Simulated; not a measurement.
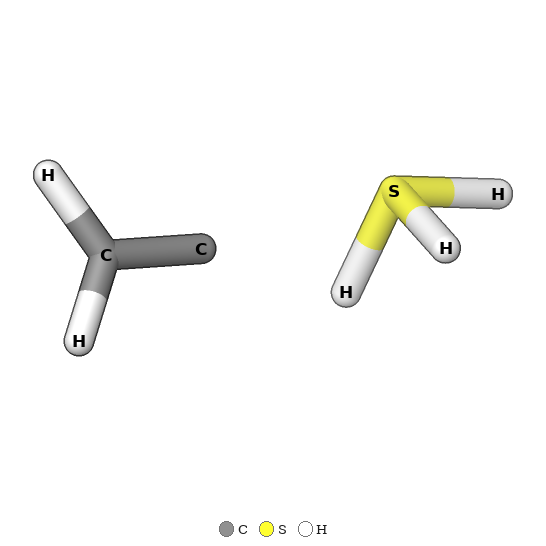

The species has charge +1 and is a spin singlet. The computed structure is the end point of a PBE0-D4/def2-TZVP optimisation. No frequency run is at hand to confirm it as a minimum. Method: RKS PBE0-D4/def2-TZVPP.

Computed properties:

The species is C₂H₅S⁺.
- HOMO energy (Kohn–Sham orbital): −13.04 eV
- LUMO energy (Kohn–Sham orbital): −7.31 eV
- HOMO–LUMO gap: 5.73 eV
- dispersion correction: −7.2 kJ/mol

Timing: the PBE0-D4/def2-TZVPP run behind this (8 atoms in its input) took 2 s of wall time on 2 threads of Arm Neoverse V2. The host was shared with other jobs. The program was a development build.
